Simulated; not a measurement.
Input

```
crystal:
  periodic: [false, false, false]
  atoms:
    - {symbol: N, position_ang: [-0.499571, -1.410957, 0.681344]}
    - {symbol: B, position_ang: [0.549888, -0.474386, 0.601600]}
    - {symbol: O, position_ang: [1.688568, -0.712819, 1.339526]}
    - {symbol: N, position_ang: [0.450701, 0.679706, -0.256787]}
    - {symbol: C, position_ang: [-0.626435, 0.915709, -1.119238]}
    - {symbol: F, position_ang: [-1.771907, 1.373304, -0.444968]}
    - {symbol: H, position_ang: [-0.402967, -2.238201, 1.241806]}
    - {symbol: H, position_ang: [-1.445633, -1.191018, 0.429985]}
    - {symbol: H, position_ang: [2.430511, -0.160016, 1.093034]}
    - {symbol: H, position_ang: [1.014773, 1.488884, -0.056707]}
    - {symbol: H, position_ang: [-0.925488, -0.008635, -1.618322]}
    - {symbol: H, position_ang: [-0.385641, 1.683229, -1.857373]}
basis:
  gaussian: {orbitals: def2-TZVPP}
hamiltonian: {xc: pbe0, dispersion: d4}
output: {orbitals: {seedname: orbitals}}
```

Run with:

```sh
dft run in.yaml --threads 4 --pin off --events-out ev --progress --plain --max-ram 10444MiB
```

Geometry: PBE0-D4/def2-TZVP.

These are results of an electronic-structure code, RKS PBE0-D4/def2-TZVPP, not measurements.

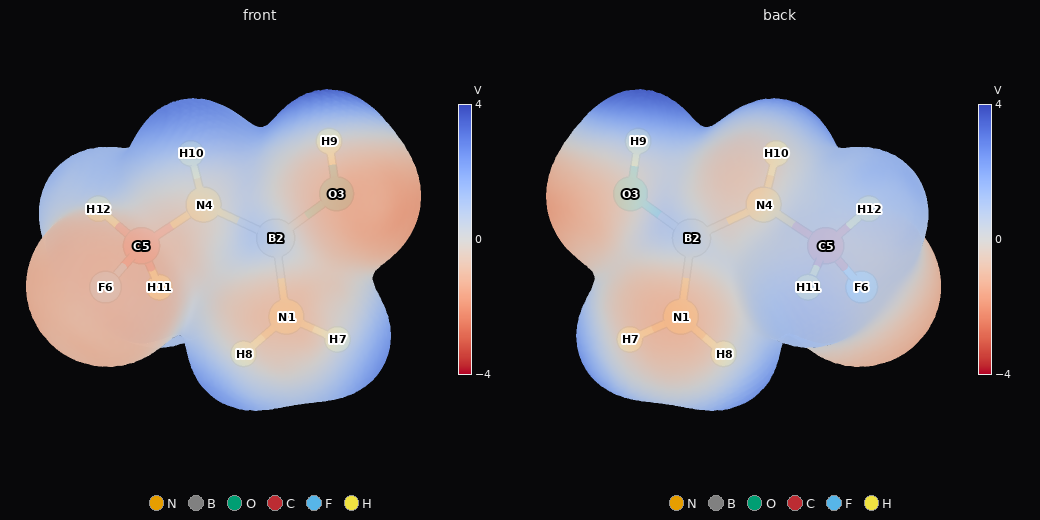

CH$_{6}$BFN$_{2}$O. The molecular electrostatic potential painted on the density surface at 0.004 e/bohr³, seen from the front and from behind; red is negative and blue positive.

Which sites attract a positive test charge, and which a negative one?

Answer. A positive charge is drawn to the negative regions and a negative charge to the positive ones. The most negative region (about −1.6 V) lies over O3, the most positive (about +3.3 V) over H9. O3 is a likely acceptor of a hydrogen bond.

Timing: the PBE0-D4/def2-TZVPP single point behind this (12 atoms in its input) took 2 s of wall time on 4 threads of Intel Xeon 6975P-C. The host was shared, so the time is rough. The program was a development build.
